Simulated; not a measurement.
# Simulated STM of Au(210), part 3 of 3

What would an STM show on Au(210) at several biases?

Plane-wave DFT, PBE-D3(BJ), built-in PAW (the session's first sound run).

So far, work function, upper face (eV): step 2 (relaxing the slab) 5.06; step 3 (band densities for the images) 5.03.

## 4. Another functional: hamiltonian.xc = "lda"

This step: plane-wave DFT, LDA, built-in PAW; Tersoff-Hamann images, but for the change named below.

The geometry is kept and the functional is LDA; other changes against the main runs: but for the change named below files and no dispersion term, which doesn't act on the electrons.

input.yaml reads:

```yaml
crystal:
  lattice:
    - [4.08, 0.0, 0.0]
    - [-2.04, 4.56157867, 0.0]
    - [0.0, 0.0, 25.2108416134]
  atoms:
    - { symbol: Au, position: [0.1, 0.2, 0.3371565349] }
    - { symbol: Au, position: [0.8, 0.6, 0.3733439716] }
    - { symbol: Au, position: [0.5, 0.0, 0.4095314083] }
    - { symbol: Au, position: [0.2034224254, 0.4055942536, 0.4475020841] }
    - { symbol: Au, position: [0.9050074036, 0.8082211591, 0.4850066782] }
    - { symbol: Au, position: [0.6020358164, 0.2017358402, 0.5215636908] }
    - { symbol: Au, position: [0.3015001266, 0.6006314241, 0.556569815] }
    - { symbol: Au, position: [0.0116156481, 0.0184616086, 0.5978700912] }
    - { symbol: Au, position: [0.7060896153, 0.4064991286, 0.6362317129] }
    - { symbol: Au, position: [0.402162786, 0.7989486998, 0.6623925358] }
kpoints:
  mp_grid: { grid: [16, 14, 1] }
hamiltonian:
  xc: lda
scf:
  occupations: { method: fermi_dirac, width: 0.05 }
  convergence: { dr2_threshold: 1.0e-09 }
  n_extra_bands: 22
efield:
  axis: 3
  dipole_correction: true
  ramp_position: 0.97
  ramp_width: 0.06
output:
  band_densities: [{ e_range: [-0.7, 0] }, { e_range: [0, 0.7] }]
  write_potential: true
  write_density: true
  volumetric_format: npy
```

Started as:

```sh
> dft run input.yaml --threads 4 --pin off --max-ram 6144MiB --backend cpu --events-out ev --progress --plain --runs-dir out
```

Numbers of over 12 decimals in the logs are rounded to 6 here.

Log:

```text
[...]
Crystal: 10 atoms, lattice volume = 469.205 Å³
Basis set: ecut = 420 eV, 9201 PW (Γ)
Bands: 117, of which v1, the nominal top of the filled ones, is band 95 counted from 1 (94 counted from 0)
Symmetry: 1 space group operations
[...]
k-points: 114 of 224 (time reversal used)
[...]
SCF iter   1: F=—  HF=-128645.825909 eV  |F-HF|=—  |Δ(HF+E_count)|=         —  Δρ=5.57e-3  dr2=5.15e-1  ethr=1.77e-3  p=-0.004 e·Å  D=-1.53e-3 V/Å  ΔV_dip=0.04 eV  dr2_dipole=2.37e-3  V_vac-E_F(+/−)=4.97/4.93 eV  ⟨swp⟩=7.2  Hψ=55659  notcnv=0  defer=779
[...]
SCF iter   9: F=-128645.787797 eV  HF=-128645.787797 eV  |F-HF|=2.36e-9  |Δ(HF+E_count)|=   1.32e-9  Δρ=3.74e-7  dr2=5.27e-10  ethr=1.00e-12  p=-0.008 e·Å  D=-3.20e-3 V/Å  ΔV_dip=0.08 eV  dr2_dipole=3.01e-13  V_vac-E_F(+/−)=5.44/5.36 eV  ⟨swp⟩=18.7  Hψ=64802  notcnv=0
SCF 1 converged in 9 iterations: F = -128645.787797 eV  dr2 = 5.27e-10
[...]
SCF converged after 9 iterations
Free energy (F): -128645.787797 eV
[...]
Internal energy: -128645.764622 eV  (E = F + TS)
E sigma→0 (E₀):  -128645.776209 eV
Entropy (-TS):   -0.023175 eV (-2.318 meV/atom)
Fermi energy:    3.827701 eV
Dipole field:    D = -0.003202 V/Å  (p = -0.008303 e·Å, saw-weighted, corrected)
Work function:   Φ+ = 5.4412 eV   Φ− = 5.3605 eV
[...]
--- Band table (eV; the first three rows and the last of 114) ---
  k-point 0: bands = [... 91 lower, 2.3631, 2.4344, 2.9933, 4.7505, 5.6190, 6.0721, 6.5486, 6.9453, ... 18 higher]
  k-point 1: bands = [... 91 lower, 2.3278, 2.4532, 3.0112, 4.7048, 4.9871, 5.7585, 6.7069, 7.2109, ... 18 higher]
  k-point 2: bands = [... 91 lower, 2.3326, 2.4604, 3.0611, 3.9968, 4.6707, 5.1944, 6.2534, 7.3061, ... 18 higher]
  k-point 113: bands = [... 91 lower, 2.2542, 2.6159, 2.7322, 3.3942, 4.0381, 4.1516, 5.2912, 5.4395, ... 18 higher]
--- Band densities, each state counted as filled ---
  window                                       electrons  max residual (eV)  cut levels
  e_range: [-0.7, 0]                            2.303571             2.6e-6           0
  e_range: [0, 0.7]                             2.026786             2.1e-4           0
```

The job ended after 1.8 min (4 threads of Intel Xeon 6975P-C (Granite Rapids), shared host; peak memory 6 GiB; 7.2 min of CPU time).

This step gave:

| Property | Result |
| --- | --- |
| energy at zero smearing | -128645.7762 eV |
| work function, upper face | 5.441 eV |
| work function, lower face | 5.361 eV |
| dipole along the normal | -0.008303 e·Å |
| decay constant at -0.7 V | 1.283 Å⁻¹ |
| decay constant at +0.7 V | 1.285 Å⁻¹ |
| step between the vacuum levels | 0.08072 eV |

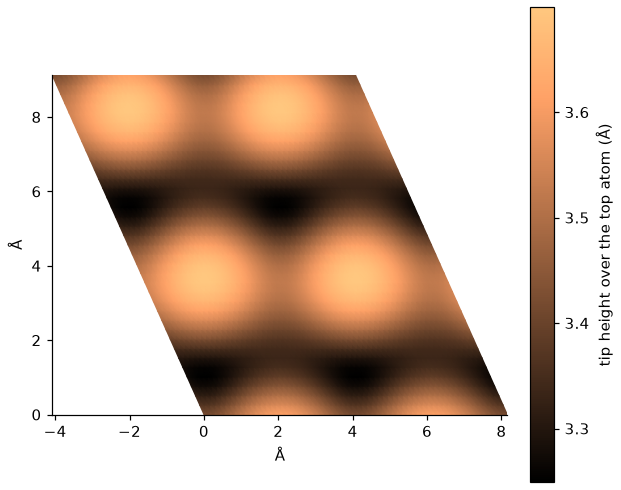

Tip height over the top atom over a1 and a2. Constant current at the density 2.532e-05 e/Å^3, sample bias -0.7 V. The cell is repeated, with its origin at the lower left corner.

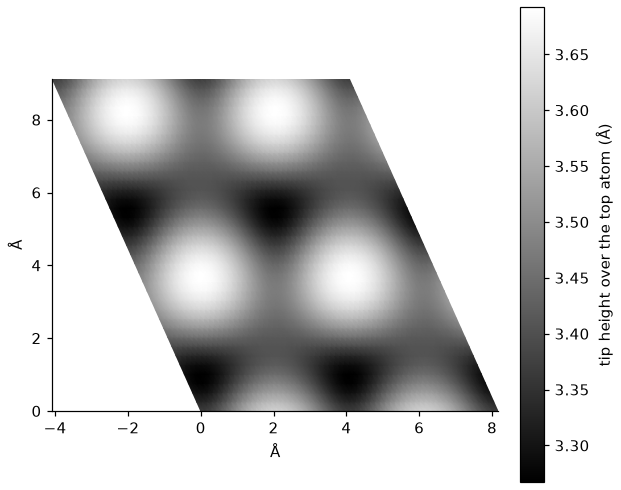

Tip height over the top atom over a1 and a2. Constant current at the density 1.842e-05 e/Å^3, sample bias +0.7 V. The cell is repeated, with its origin at the lower left corner.

The work function comes to 5.44 eV, +0.41 eV from the first level.

## 5. Another functional: hamiltonian.xc = "rpbe"

This step: plane-wave DFT, RPBE, built-in PAW; Tersoff-Hamann images, but for the change named below.

The geometry is kept and the functional is RPBE; other changes against the main runs: but for the change named below files and no dispersion term, which doesn't act on the electrons.

input.yaml: that of step 4 with these lines changed.

```diff
@@ -19,3 +19,3 @@
 hamiltonian:
-  xc: lda
+  xc: rpbe
 scf:
```

Log:

```text
[...]
Crystal: 10 atoms, lattice volume = 469.205 Å³
Basis set: ecut = 420 eV, 9201 PW (Γ)
Bands: 117, of which v1, the nominal top of the filled ones, is band 95 counted from 1 (94 counted from 0)
Symmetry: 1 space group operations
[...]
k-points: 114 of 224 (time reversal used)
[...]
SCF iter   1: F=—  HF=-131632.992527 eV  |F-HF|=—  |Δ(HF+E_count)|=         —  Δρ=3.28e-3  dr2=3.60e-1  ethr=1.77e-3  p=-0.004 e·Å  D=-1.53e-3 V/Å  ΔV_dip=0.04 eV  dr2_dipole=2.71e-3  V_vac-E_F(+/−)=4.51/4.47 eV  ⟨swp⟩=7.0  Hψ=54856  notcnv=0  defer=787
[...]
SCF iter  10: F=-131632.980920 eV  HF=-131632.980920 eV  |F-HF|=1.46e-10  |Δ(HF+E_count)|=   1.14e-9  Δρ=1.29e-7  dr2=5.37e-11  ethr=1.00e-12  p=-0.008 e·Å  D=-2.93e-3 V/Å  ΔV_dip=0.07 eV  dr2_dipole=3.56e-13  V_vac-E_F(+/−)=4.86/4.78 eV  ⟨swp⟩=16.8  Hψ=55531  notcnv=0
SCF 1 converged in 10 iterations: F = -131632.980920 eV  dr2 = 5.37e-11
[...]
SCF converged after 10 iterations
Free energy (F): -131632.980920 eV
[...]
Internal energy: -131632.958517 eV  (E = F + TS)
E sigma→0 (E₀):  -131632.969719 eV
Entropy (-TS):   -0.022403 eV (-2.240 meV/atom)
Fermi energy:    4.396134 eV
Dipole field:    D = -0.002935 V/Å  (p = -0.007610 e·Å, saw-weighted, corrected)
Work function:   Φ+ = 4.8561 eV   Φ− = 4.7821 eV
[...]
--- Band table (eV; the first three rows and the last of 114) ---
  k-point 0: bands = [... 91 lower, 2.8463, 2.9216, 3.5405, 5.3293, 6.2218, 6.6826, 7.1701, 7.5339, ... 18 higher]
  k-point 1: bands = [... 91 lower, 2.8137, 2.9388, 3.5596, 5.2927, 5.5756, 6.3606, 7.3210, 7.7532, ... 18 higher]
  k-point 2: bands = [... 91 lower, 2.8189, 2.9459, 3.6137, 4.5828, 5.2568, 5.7746, 6.8734, 7.7775, ... 18 higher]
  k-point 113: bands = [... 91 lower, 2.7497, 3.1516, 3.2557, 3.9721, 4.6149, 4.7380, 5.8818, 6.0325, ... 18 higher]
--- Band densities, each state counted as filled ---
  window                                       electrons  max residual (eV)  cut levels
  e_range: [-0.7, 0]                            2.178571             3.5e-6           0
  e_range: [0, 0.7]                             2.008929             3.4e-4           0
```

It took 1.9 min on 4 threads; peak memory 6 GiB.

This step gave:

| Quantity | Value |
| --- | --- |
| energy at zero smearing | -131632.9697 eV |
| work function, upper face | 4.856 eV |
| work function, lower face | 4.782 eV |
| dipole along the normal | -0.007610 e·Å |
| decay constant at -0.7 V | 1.207 Å⁻¹ |
| decay constant at +0.7 V | 1.204 Å⁻¹ |
| step between the vacuum levels | 0.07399 eV |

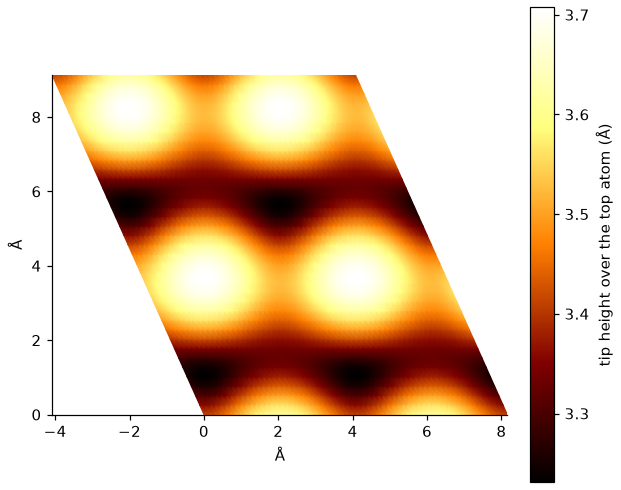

Tip height over the top atom over a1 and a2. Constant current at the density 3.300e-05 e/Å^3, sample bias -0.7 V. The cell is repeated, with its origin at the lower left corner.

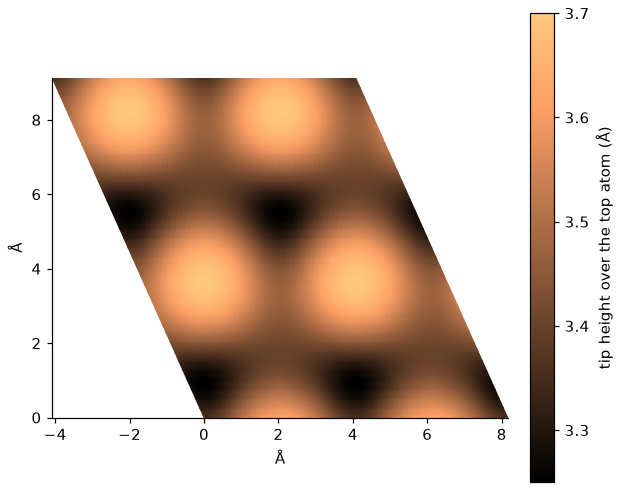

Tip height over the top atom over a1 and a2. Constant current at the density 2.647e-05 e/Å^3, sample bias +0.7 V. The cell is repeated, with its origin at the lower left corner.

The work function comes to 4.86 eV, -0.18 eV from the first level.

## 6. The same run with other settings

This step: plane-wave DFT, PBE-D3(BJ), built-in PAW; Tersoff-Hamann images.

A run with a changed input: it repeats the earlier run that gave the images with kpoints.mp_grid.grid from [16, 14, 1] to [4, 4, 1]; its output block differs too.

input.yaml: that of step 5 with these lines changed.

```diff
@@ -17,5 +17,6 @@
 kpoints:
-  mp_grid: { grid: [16, 14, 1] }
+  mp_grid: { grid: [4, 4, 1] }
 hamiltonian:
-  xc: rpbe
+  xc: pbe
+  dispersion: d3bj
 scf:
```

Log:

```text
[...]
Crystal: 10 atoms, lattice volume = 469.205 Å³
Basis set: ecut = 420 eV, 9201 PW (Γ)
Bands: 117, of which v1, the nominal top of the filled ones, is band 95 counted from 1 (94 counted from 0)
Symmetry: 1 space group operations
[...]
k-points: 10 of 16 (time reversal used)
[...]
SCF iter   1: F=—  HF=-131495.981738 eV  |F-HF|=—  |Δ(HF+E_count)|=         —  Δρ=2.70e-3  dr2=4.17e-1  ethr=1.77e-3  p=-0.004 e·Å  D=-1.53e-3 V/Å  ΔV_dip=0.04 eV  dr2_dipole=1.66e-3  V_vac-E_F(+/−)=4.70/4.66 eV  ⟨swp⟩=7.4  Hψ=4870  notcnv=0  defer=55
[...]
SCF iter  11: F=-131495.970176 eV  HF=-131495.970176 eV  |F-HF|=3.20e-10  |Δ(HF+E_count)|=  9.60e-10  Δρ=1.33e-7  dr2=8.49e-11  ethr=1.00e-12  p=-0.007 e·Å  D=-2.88e-3 V/Å  ΔV_dip=0.07 eV  dr2_dipole=6.58e-13  V_vac-E_F(+/−)=5.17/5.10 eV  ⟨swp⟩=14.8  Hψ=4623  notcnv=0
SCF 1 converged in 11 iterations: F = -131495.970176 eV  dr2 = 8.49e-11
[...]
SCF converged after 11 iterations
Free energy (F): -131495.970176 eV
[...]
Internal energy: -131495.945531 eV  (E = F + TS)
E sigma→0 (E₀):  -131495.957854 eV
Entropy (-TS):   -0.024644 eV (-2.464 meV/atom)
Fermi energy:    4.111396 eV
Dipole field:    D = -0.002884 V/Å  (p = -0.007477 e·Å, saw-weighted, corrected)
Work function:   Φ+ = 5.1708 eV   Φ− = 5.0981 eV
[...]
--- Band table (eV; the first three rows and the last of 10) ---
  k-point 0: bands = [... 91 lower, 2.7021, 2.7692, 3.3751, 5.1581, 6.0350, 6.4942, 6.9794, 7.3733, ... 18 higher]
  k-point 1: bands = [... 91 lower, 2.6998, 2.8042, 3.1489, 3.6891, 4.1431, 5.4932, 5.7163, 7.5327, ... 18 higher]
  k-point 2: bands = [... 91 lower, 2.7149, 2.7247, 2.8833, 3.1149, 3.1744, 4.7503, 5.2122, 6.5325, ... 18 higher]
  k-point 9: bands = [... 91 lower, 2.5980, 2.9874, 3.0925, 3.7956, 4.4384, 4.5555, 5.7037, 5.8502, ... 18 higher]
--- Band densities, each state counted as filled ---
  window                                       electrons  max residual (eV)  cut levels
  e_range: [-0.7, 0]                            2.250000             2.1e-6           0
  e_range: [0, 0.7]                             1.875000             4.9e-5           0
```

The job ended after 9.1 s (4 threads; peak memory 1.7 GiB; 35 s of CPU time).

```tsv
quantity	this run	earlier run	difference
work function, upper face (eV)	5.171	5.033	0.14
work function, lower face (eV)	5.098	4.957	0.14
dipole along the normal (e·Å)	-0.007477	-0.007768	2.9e-4
decay constant at -0.7 V (Å⁻¹)	1.222	1.232	-0.010
corrugation at -0.7 V, setpoint from 3.5 Å (Å)	0.4057	0.4746	-0.069
decay constant at +0.7 V (Å⁻¹)	1.286	1.231	0.056
corrugation at +0.7 V, setpoint from 3.5 Å (Å)	0.8070	0.4441	0.36
```

What moves beyond 0.01 in its unit (for the dipole 0.5 % and 5e-5 e·Å, for corrugations under 0.1 Å a tenth of their size): corrugation at +0.7 V, setpoint from 3.5 Å (+0.363 Å), work function, lower face (+0.141 eV), work function, upper face (+0.138 eV), corrugation at -0.7 V, setpoint from 3.5 Å (-0.0689 Å) and dipole along the normal (+0.00029 e·Å), among others.

The change shows in the results, which are not taken further.

## 7. The same run with other settings

This step: plane-wave DFT, PBE-D3(BJ), built-in PAW; Tersoff-Hamann images, but for the change named below.

Another changed input: it repeats the earlier run that gave the images with hamiltonian.xc from pbe to lda and scf.mixing.preconditioner to resta; its output block differs too.

input.yaml: that of step 6 with these lines changed.

```diff
@@ -17,5 +17,5 @@
 kpoints:
-  mp_grid: { grid: [4, 4, 1] }
+  mp_grid: { grid: [16, 14, 1] }
 hamiltonian:
-  xc: pbe
+  xc: lda
   dispersion: d3bj
@@ -25,2 +25,3 @@
   n_extra_bands: 22
+  mixing: { preconditioner: resta }
 efield:
```

Log:

```text
Warning: the engine holds no damping parameters fitted to this dispersion correction and functional, so the run takes those fitted to pbe (hamiltonian.dispersion, under Limitations)
[...]
Crystal: 10 atoms, lattice volume = 469.205 Å³
Basis set: ecut = 420 eV, 9201 PW (Γ)
Bands: 117, of which v1, the nominal top of the filled ones, is band 95 counted from 1 (94 counted from 0)
Symmetry: 1 space group operations
[...]
k-points: 114 of 224 (time reversal used)
[...]
SCF iter   1: F=—  HF=-128650.684315 eV  |F-HF|=—  |Δ(HF+E_count)|=         —  Δρ=5.57e-3  dr2=5.15e-1  ethr=1.77e-3  p=-0.004 e·Å  D=-1.53e-3 V/Å  ΔV_dip=0.04 eV  dr2_dipole=2.37e-3  V_vac-E_F(+/−)=4.97/4.93 eV  ⟨swp⟩=7.2  Hψ=55659  notcnv=0  defer=779
[...]
SCF iter  15: F=-128650.646203 eV  HF=-128650.646203 eV  |F-HF|=4.66e-10  |Δ(HF+E_count)|=   5.53e-9  Δρ=3.32e-7  dr2=7.96e-10  ethr=1.00e-12  p=-0.008 e·Å  D=-3.20e-3 V/Å  ΔV_dip=0.08 eV  dr2_dipole=1.12e-10  V_vac-E_F(+/−)=5.44/5.36 eV  ⟨swp⟩=17.6  Hψ=63499  notcnv=0
SCF 1 converged in 15 iterations: F = -128650.646203 eV  dr2 = 7.96e-10
[...]
SCF converged after 15 iterations
Stability not checked: this state was not tested for a lower state beside it, because the mixer in use, unlike msr1, does not test its closes by its own steps (another_mixer; see scf.mixing.algorithm and scf.lower_state_search)
Free energy (F): -128650.646203 eV
[...]
Internal energy: -128650.623028 eV  (E = F + TS)
E sigma→0 (E₀):  -128650.634615 eV
Entropy (-TS):   -0.023175 eV (-2.318 meV/atom)
Fermi energy:    3.827702 eV
Dipole field:    D = -0.003192 V/Å  (p = -0.008277 e·Å, saw-weighted, corrected)
Work function:   Φ+ = 5.4411 eV   Φ− = 5.3607 eV
[...]
--- Band table (eV; the first three rows and the last of 114) ---
  k-point 0: bands = [... 91 lower, 2.3631, 2.4344, 2.9933, 4.7505, 5.6190, 6.0721, 6.5486, 6.9453, ... 18 higher]
  k-point 1: bands = [... 91 lower, 2.3278, 2.4532, 3.0112, 4.7048, 4.9871, 5.7585, 6.7069, 7.2109, ... 18 higher]
  k-point 2: bands = [... 91 lower, 2.3326, 2.4604, 3.0611, 3.9968, 4.6707, 5.1944, 6.2534, 7.3061, ... 18 higher]
  k-point 113: bands = [... 91 lower, 2.2542, 2.6159, 2.7322, 3.3942, 4.0381, 4.1516, 5.2912, 5.4395, ... 18 higher]
--- Band densities, each state counted as filled ---
  window                                       electrons  max residual (eV)  cut levels
  e_range: [-0.7, 0]                            2.303571             5.1e-6           0
  e_range: [0, 0.7]                             2.026786             4.8e-4           0
```

It took 2.3 min on 4 threads; peak memory 5.9 GiB.

Numbers from this step:

- energy at zero smearing: -128650.6346 eV
- work function, upper face: 5.441 eV
- work function, lower face: 5.361 eV
- dipole along the normal: -0.008277 e·Å
- decay constant at -0.7 V: 1.283 Å⁻¹
- decay constant at +0.7 V: 1.285 Å⁻¹
- step between the vacuum levels: 0.08048 eV

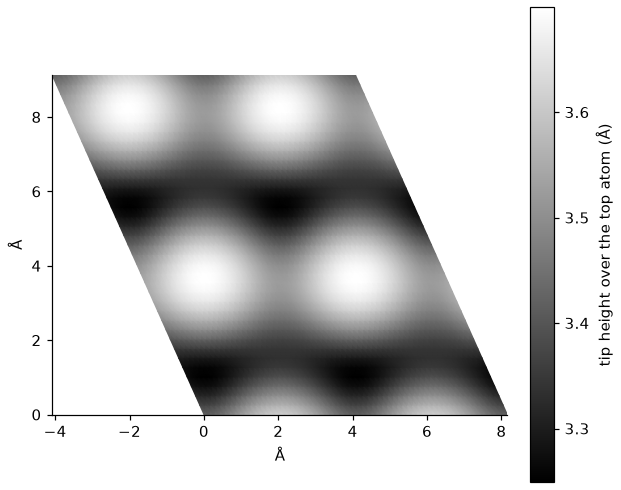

Tip height over the top atom over a1 and a2. Constant current at the density 2.532e-05 e/Å^3, sample bias -0.7 V. The cell is repeated, with its origin at the lower left corner.

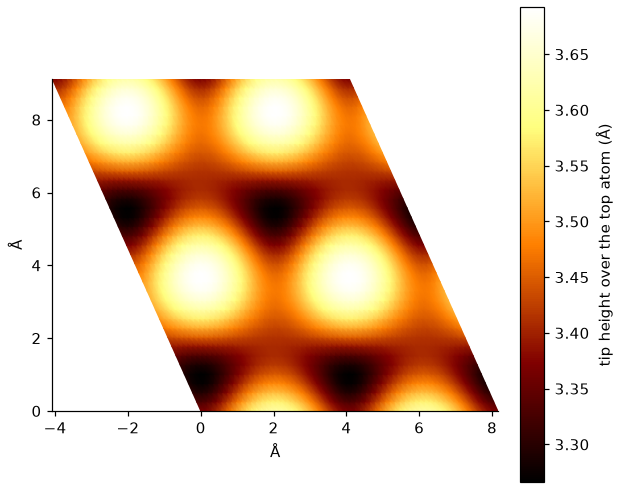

Tip height over the top atom over a1 and a2. Constant current at the density 1.842e-05 e/Å^3, sample bias +0.7 V. The cell is repeated, with its origin at the lower left corner.

```tsv
quantity	this run	earlier run	difference
work function, upper face (eV)	5.441	5.033	0.41
work function, lower face (eV)	5.361	4.957	0.40
dipole along the normal (e·Å)	-0.008277	-0.007768	-5.1e-4
decay constant at -0.7 V (Å⁻¹)	1.283	1.232	0.051
corrugation at -0.7 V, setpoint from 3.5 Å (Å)	0.4535	0.4746	-0.021
decay constant at +0.7 V (Å⁻¹)	1.285	1.231	0.055
corrugation at +0.7 V, setpoint from 3.5 Å (Å)	0.4292	0.4441	-0.015
```

What moves beyond 0.01 in its unit (for the dipole 0.5 % and 5e-5 e·Å, for corrugations under 0.1 Å a tenth of their size): work function, upper face (+0.409 eV), work function, lower face (+0.404 eV), dipole along the normal (-0.00051 e·Å), decay constant at +0.7 V (+0.0549 Å⁻¹) and decay constant at -0.7 V (+0.0507 Å⁻¹), among others.

## 8. Results

| Quantity | Value |
| --- | --- |
| work function | 5.03 eV |
| filled states, sample bias -0.2 V, setpoint the mean density at 3.5 Å | corrugation 0.50 Å, highest over Au |
| filled states, sample bias -0.7 V, setpoint the mean density at 3.5 Å | corrugation 0.47 Å, highest over Au |
| filled states, sample bias -1.5 V, setpoint the mean density at 3.5 Å | corrugation 0.44 Å, highest over Au |
| empty states, sample bias +0.2 V, setpoint the mean density at 3.5 Å | corrugation 0.49 Å, highest over Au |
| empty states, sample bias +0.7 V, setpoint the mean density at 3.5 Å | corrugation 0.44 Å, highest over Au |
| empty states, sample bias +1.5 V, setpoint the mean density at 3.5 Å | corrugation 0.47 Å, highest over Au |

The bright spots lie over Au in the filled states and over Au in the empty states, with corrugations from 0.44 to 0.50 Å. Between 3 and 5 Å the density falls as exp(−2κz) with κ from 1.08 to 1.24 Å⁻¹, so the current drops by a factor of 8.6 to 12 per ångström. On this stepped face the corrugation is mostly the profile of the step. The Tersoff-Hamann model takes an s-wave tip and leaves out forces between tip and sample. The in-plane cell was held at the value typed in, not relaxed. Spin-orbit coupling is left out, which matters for the bands of elements this heavy.

[Logs are printed without paths, hosts, clocks, repeated set-up lines and the standing remarks that a program may print on its own settings, such as how far it seeks lower states.]

[Hosts, paths, dates, database ids (printed as entryN), source tags and the programs' standing remarks are cut or masked in the printed files.]
